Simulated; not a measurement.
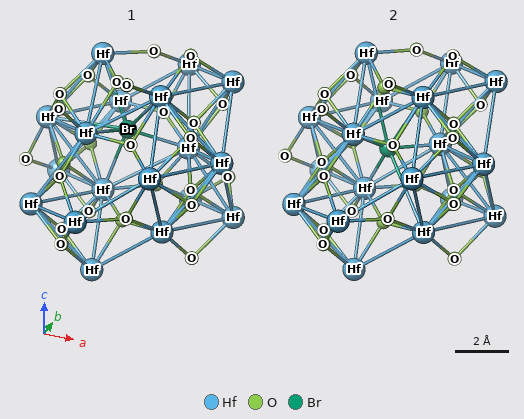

Two geometries of a defect cell of composition Hf32O63Br (cell charge −1), drawn at one scale. One is the start of a relaxation, the other its converged end. A ball-and-stick model of the atoms within 5.0 Å of the atom that moves most (axes of the cell of the calculation (origin shifted)), seen slightly off an axis.

Level of theory: DFT, PBEsol, PAW, plane waves. (plane-wave cutoff 420 eV; k-point mesh 1 × 1 × 1; mesh shifted by (0.25, 0.25, 0.25); no spin polarisation; atoms relaxed in a fixed cell; force threshold 0.03 eV/Å; at most 80 steps)

Q: Which of the two is the end point?

A: Structure 1 is the relaxed one. Over 8 geometry steps the energy falls by 7.824 eV per cell of the calculation. Largest force component: 12 eV/Å at the start, 0.018 eV/Å at the end. The Br atom moves most: 0.76 Å along [0 2 3]. By element the largest moves are Br 0.76 Å, Hf 0.45 Å, O 0.42 Å. The cell doesn't change. Among the contacts that change: Br–Hf 3.766 → 4.452 Å, Br–Hf 3.688 → 3.025 Å, Br–Hf 2.152 → 2.700 Å, Br–Hf 3.890 → 3.403 Å. Bond angles that change, for instance: Hf–Br–Hf 105.5° → 88.5°, Hf–Br–Hf 108.2° → 92.5°, Hf–O–Hf 100.8° → 115.0°.

Limits of the set-up: the cell is charged, on a uniform background, and energies carry no finite-size correction.

Run time: the PBEsol relaxation behind this (96 atoms in its input) took 14 s (wall time) on one NVIDIA GB200 GPU, with 8 threads of Arm Neoverse V2. The command was `dft run in.yaml --threads 8 --pin off --max-ram 118750MiB --runs-dir r --events-out ev --progress --plain --backend cuda --devices 0, --max-vram 170GiB`. The host was shared, so the time is rough. The program was a development build.
